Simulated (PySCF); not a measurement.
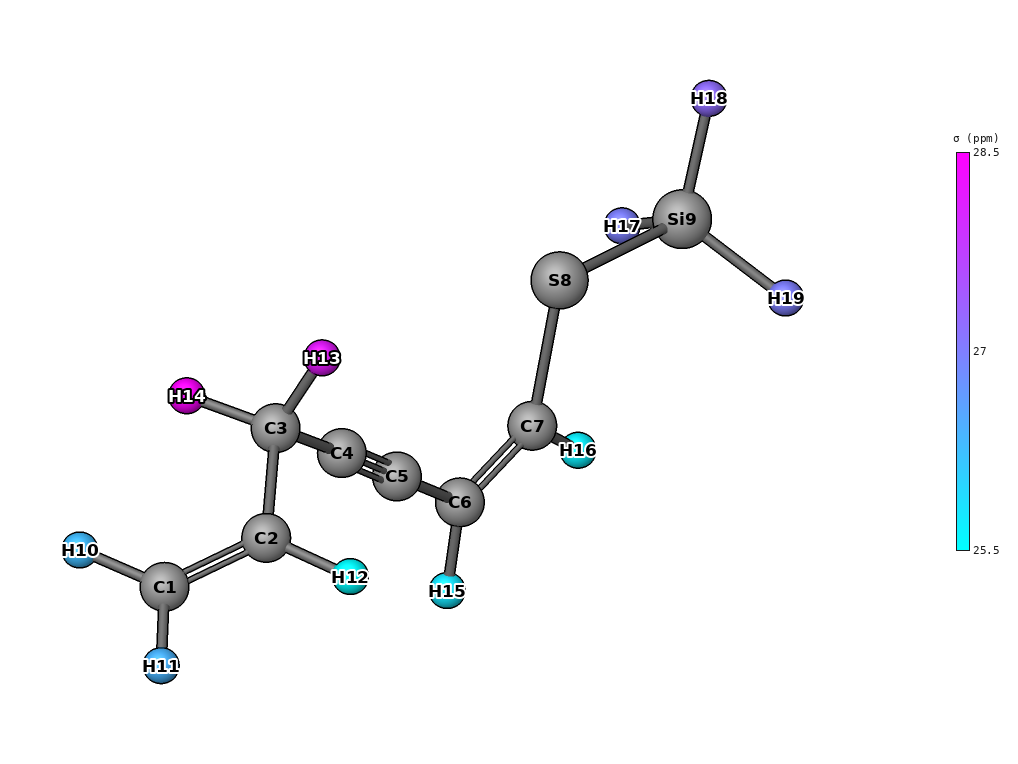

Atoms are coloured by their isotropic NMR shieldings (H only, the others grey). Computed geometry: GFN2-xTB optimisation. No frequency run is at hand to confirm it as a minimum. Method: GIAO PBE0/pcSseg-1 NMR shielding, non-relativistic, gas phase (PySCF 2.14.0).

### Which H atom is the most shielded (lowest chemical shift)?

H14 (28.47 ppm).

### Which H atom is the least shielded (highest chemical shift)?

H12 (25.54 ppm).

### How wide is the range of H shifts?

2.93 ppm.

Give the isotropic NMR shieldings of the H atoms atom by atom.

```json
{"atom": "H10", "σ (ppm)": "26.28"}
{"atom": "H11", "σ (ppm)": "26.37"}
{"atom": "H12", "σ (ppm)": "25.54"}
{"atom": "H13", "σ (ppm)": "28.18"}
{"atom": "H14", "σ (ppm)": "28.47"}
{"atom": "H15", "σ (ppm)": "25.79"}
{"atom": "H16", "σ (ppm)": "25.67"}
{"atom": "H17", "σ (ppm)": "26.99"}
{"atom": "H18", "σ (ppm)": "27.20"}
{"atom": "H19", "σ (ppm)": "26.99"}
```

The geometry is semi-empirical. Around Si such bond lengths and angles can be off by a tenth of an ångström or more and by several degrees, and values that hang on the shape move with them.

The PBE0/pcSseg-1 NMR shielding run behind this (19 atoms in its input) took 80 s of wall time on one thread of Arm Neoverse N1, with a peak memory of 0.89 GiB. The host was shared, so the time is rough.
